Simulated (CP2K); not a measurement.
# PBE/6-311+G(d,p) run of BCl3 (boron trichloride)

Aim: the vertical ionisation energy of BCl3 (boron trichloride) at PBE/6-311+G**, from 2 runs. 

Program for the calculation: CP2K 2026.2.

3 further runs of the same task are left out: 2 that didn't finish, 1 set aside as unsound or not needed.

## Step 1: Starting point

BCl3 has 4 atoms, charge 0, and is taken as a singlet. SMILES: `ClB(Cl)Cl`. The shape is that of a PBE0-D4/def2-TZVP optimisation.

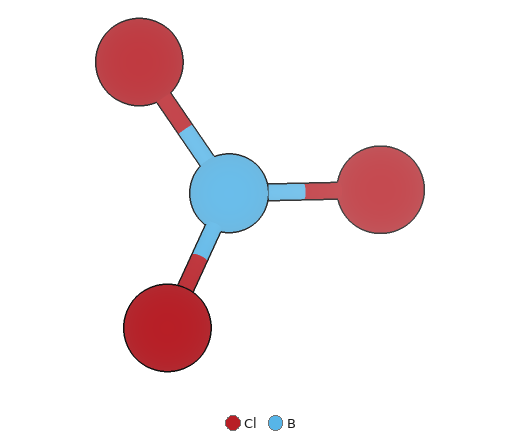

Viewed from a chosen angle; chlorine red, boron blue.

## Step 2: The energy at PBE/6-311+G(d,p)

Contents of molecule.inp:

```
&FORCE_EVAL
 METHOD QS
 &DFT
  BASIS_SET_FILE_NAME ./6_311pgss.basis
  POTENTIAL_FILE_NAME POTENTIAL
  &QS
   METHOD GAPW
   EPS_DEFAULT 1.0E-10
  &END
  &MGRID
   CUTOFF 280
   REL_CUTOFF 50
   NGRIDS 4
  &END
  &POISSON
   PERIODIC NONE
   POISSON_SOLVER MULTIPOLE
  &END
  &SCF
   SCF_GUESS ATOMIC
   EPS_SCF 1.0E-07
   MAX_SCF 100
   ADDED_MOS 3
   &DIAGONALIZATION
    ALGORITHM STANDARD
   &END
   &MIXING
    METHOD PULAY_MIXING
    ALPHA 0.2
    NBUFFER 8
   &END
  &END
  ! functional
  &XC
   &XC_FUNCTIONAL
    &GGA_X_PBE
    &END
    &GGA_C_PBE
    &END
   &END
  &END
  &PRINT
   &MOMENTS
    PERIODIC F
    REFERENCE COM
    MAX_MOMENT 1
   &END
   &MO ON
    ENERGIES T
    OCCUPATION_NUMBERS T
    NDIGITS 6
    &EACH
     QS_SCF 0
    &END
    ADD_LAST NUMERIC
   &END
   &LOWDIN ON
   &END
   &HIRSHFELD OFF
   &END
  &END
 &END
 &SUBSYS
  ! vacuum box
  &CELL
   ABC 10.2 10.9 11.6
   PERIODIC NONE
  &END
  &COORD
   UNIT bohr
   Cl    -0.4873982     0.9759302     3.0960139
   B      0.0000000     0.0000000    -0.0000189
   Cl     1.7801409    -2.6891937    -0.6122713
   Cl    -1.2927616     1.7132446    -2.4837048
  &END
  &TOPOLOGY
   &CENTER_COORDINATES
   &END
  &END
  &KIND Cl
   BASIS_SET 6-311pGss
   POTENTIAL ALL
   LEBEDEV_GRID 194
   RADIAL_GRID 100
  &END
  &KIND B
   BASIS_SET 6-311pGss
   POTENTIAL ALL
   LEBEDEV_GRID 194
   RADIAL_GRID 100
  &END
 &END
&END

&GLOBAL
 PROJECT molecule
 RUN_TYPE ENERGY
 PRINT_LEVEL MEDIUM
&END
```

Command:

```console
$ OMP_NUM_THREADS=1 cp2k.psmp -i molecule.inp > molecule.out 2>&1
```

Output:

```text
CP2K| version string:                                       CP2K version 2026.2
[...]
 GLOBAL| Method name                                                        CP2K
[...]
 GLOBAL| Run type                                                         ENERGY
[...]
 DFT| Spin restricted Kohn-Sham (RKS) calculation                            RKS
 DFT| Multiplicity                                                             1
[...]
 DFT| Charge                                                                   0
[...]
 FUNCTIONAL| GGA_X_PBE:
[...]
 FUNCTIONAL| GGA_C_PBE:
[...]
 QS| Method:                                                                GAPW
[...]
 QS| Density cutoff [a.u.]:                                                140.0
[...]
 QS| Relative density cutoff [a.u.]:                                        25.0
[...]
                             - Atoms:                                          4
[...]
                             - Spherical basis functions:                    112
[...]
 Number of electrons:                                                         56
[...]
     1 NoMix/Diag. 0.20E+00    1.1     0.40443436     -1405.5278692179 -1.41E+03
[...]
    24 Pulay/Diag. 0.20E+00    1.2     0.00000006     -1405.0112664346  9.09E-07
  *** SCF run converged in    24 steps ***
[...]
  Overlap energy of the core charge distribution:               0.00000297427037
  Self energy of the core charge distribution:               -612.77961699893467
  Core Hamiltonian energy:                                   -803.15071024551003
  Hartree energy:                                             103.75259176704019
  Exchange-correlation energy:                                -13.94333163516718
[...]
                     Mulliken Population Analysis
 #  Atom  Element  Kind  Atomic population                           Net charge
       1     Cl       1         16.853771                              0.146229
       2     B        2          5.438250                             -0.438250
       3     Cl       1         16.853719                              0.146281
       4     Cl       1         16.854260                              0.145740
 # Total charge                             56.000000                 -0.000000
[...]
  Dipole moment [Debye]
    X=  0.2072630E-02 Y= -0.4016935E-02 Z=  0.3272206E-02  Total=      0.0055802
 ENERGY| Total FORCE_EVAL ( QS ) energy [hartree]          -1405.011266434596564
[...]
```

It took 28 s on 1 thread of Arm Neoverse V2, shared host; peak memory 1.1 GiB.

## Step 3: The doublet cation

Contents of gas.inp:

```
&GLOBAL
  PROJECT_NAME gas
  RUN_TYPE ENERGY
  PRINT_LEVEL MEDIUM
&END GLOBAL

&FORCE_EVAL
  METHOD Quickstep
  &DFT
    BASIS_SET_FILE_NAME ./6_311pgss.basis
    POTENTIAL_FILE_NAME POTENTIAL
    CHARGE 1
    MULTIPLICITY 2
    UKS T
    # Quickstep
    &QS
      METHOD GAPW
      EPS_DEFAULT 1.0E-10
    &END QS
    &MGRID
      CUTOFF 280
      REL_CUTOFF 50
      NGRIDS 4
    &END MGRID
    &POISSON
      PERIODIC NONE
      POISSON_SOLVER MULTIPOLE
    &END POISSON
    &SCF
      SCF_GUESS ATOMIC
      EPS_SCF 1.0E-06
      MAX_SCF 50
      &OT ON
        MINIMIZER DIIS
        PRECONDITIONER FULL_ALL
      &END OT
      &OUTER_SCF
        EPS_SCF 1.0E-06
        MAX_SCF 8
      &END OUTER_SCF
    &END SCF
    &XC
      &XC_FUNCTIONAL
        &GGA_X_PBE
        &END GGA_X_PBE
        &GGA_C_PBE
        &END GGA_C_PBE
      &END XC_FUNCTIONAL
    &END XC
    # extra output
    &PRINT
      &MOMENTS
        PERIODIC F
        REFERENCE COM
        MAX_MOMENT 1
      &END MOMENTS
      &MO_CUBES
        NLUMO 5
        NHOMO -1
        WRITE_CUBE F
      &END MO_CUBES
      &LOWDIN ON
      &END LOWDIN
      &HIRSHFELD OFF
      &END HIRSHFELD
    &END PRINT
  &END DFT
  # structure
  &SUBSYS
    # box in angstrom
    &CELL
      ABC [angstrom] 10.2 10.9 11.6
      PERIODIC NONE
    &END CELL
    &COORD
      Cl    -0.257920     0.516440     1.638340
      B      0.000000     0.000000    -0.000010
      Cl     0.942010    -1.423060    -0.324000
      Cl    -0.684100     0.906610    -1.314320
    &END COORD
    &TOPOLOGY
      &CENTER_COORDINATES
      &END CENTER_COORDINATES
    &END TOPOLOGY
    &KIND Cl
      BASIS_SET 6-311pGss
      POTENTIAL ALL
      LEBEDEV_GRID 194
      RADIAL_GRID 100
    &END KIND
    &KIND B
      BASIS_SET 6-311pGss
      POTENTIAL ALL
      LEBEDEV_GRID 194
      RADIAL_GRID 100
    &END KIND
  &END SUBSYS
&END FORCE_EVAL
```

Command:

```console
$ OMP_NUM_THREADS=1 cp2k.psmp -i gas.inp > gas.out 2>&1
```

Output, cut to the lines that bear on the results:

```text
CP2K| version string:                                       CP2K version 2026.2
[...]
 GLOBAL| Method name                                                        CP2K
[...]
 GLOBAL| Run type                                                         ENERGY
[...]
 DFT| Spin unrestricted (spin-polarized) Kohn-Sham calculation               UKS
 DFT| Multiplicity                                                             2
[...]
 DFT| Charge                                                                   1
[...]
 FUNCTIONAL| GGA_X_PBE:
[...]
 FUNCTIONAL| GGA_C_PBE:
[...]
 QS| Method:                                                                GAPW
[...]
 QS| Density cutoff [a.u.]:                                                140.0
[...]
 QS| Relative density cutoff [a.u.]:                                        25.0
[...]
                             - Atoms:                                          4
[...]
                             - Spherical basis functions:                    112
[...]
 Number of electrons:                                                         28
[...]
     1 OT DIIS     0.15E+00    2.0     0.17747139     -1364.7047023507 -1.36E+03
[...]
    30 OT DIIS     0.15E+00    2.1     0.00000069     -1404.6134471793 -1.25E-08
  *** SCF run converged in    30 steps ***
[...]
  Overlap energy of the core charge distribution:               0.00000297427002
  Self energy of the core charge distribution:               -612.77961699893467
  Core Hamiltonian energy:                                   -803.46565259950808
  Hartree energy:                                             104.17167585427147
  Exchange-correlation energy:                                -13.59820963778828
[...]
                     Mulliken Population Analysis
 #  Atom  Element  Kind  Atomic population (alpha,beta) Net charge  Spin moment
       1     Cl       1         8.437066     8.074713     0.488221     0.362353
       2     B        2         2.688083     2.775050    -0.463133    -0.086967
       3     Cl       1         8.437583     8.074649     0.487768     0.362934
       4     Cl       1         8.437268     8.075588     0.487144     0.361680
 # Total charge and spin       28.000000    27.000000     1.000000     1.000000
[...]
  Dipole moment [Debye]
    X=  0.3788446E-02 Y= -0.6601473E-02 Z=  0.1501074E-02  Total=      0.0077579
[...]
 HOMO - LUMO gap [eV] :    0.746198
 ENERGY| Total FORCE_EVAL ( QS ) energy [hartree]          -1404.613447179254081
[...]
```

Run time: 3 min. Hardware: 1 thread of Arm Neoverse V2, shared host; peak memory 0.89 GiB.

## Step 4: What came out

Level: PBE/6-311+G**.

| quantity | value |
| --- | --- |
| singlet BCl3: total energy | -1405.01127 Eh |
| singlet BCl3: dipole moment | 0.01 D |
| singlet BCl3: HOMO energy | -7.70 eV |
| singlet BCl3: LUMO energy | -2.63 eV |
| singlet BCl3: HOMO–LUMO gap | 5.07 eV |
| doublet cation: total energy | -1404.61345 Eh |
| doublet cation: HOMO energy (highest over α and β) | -14.69 eV |
| doublet cation: LUMO energy (lowest over α and β) | -13.98 eV |
| doublet cation: ⟨S²⟩ | 0.751 |
| vertical ionisation energy (to the doublet cation) | 10.825 eV |

In words: The vertical ionisation energy comes to 10.83 eV (1044 kJ/mol). −ε(HOMO) before ionisation, 7.70 eV, is 3.13 eV below this ionisation energy.
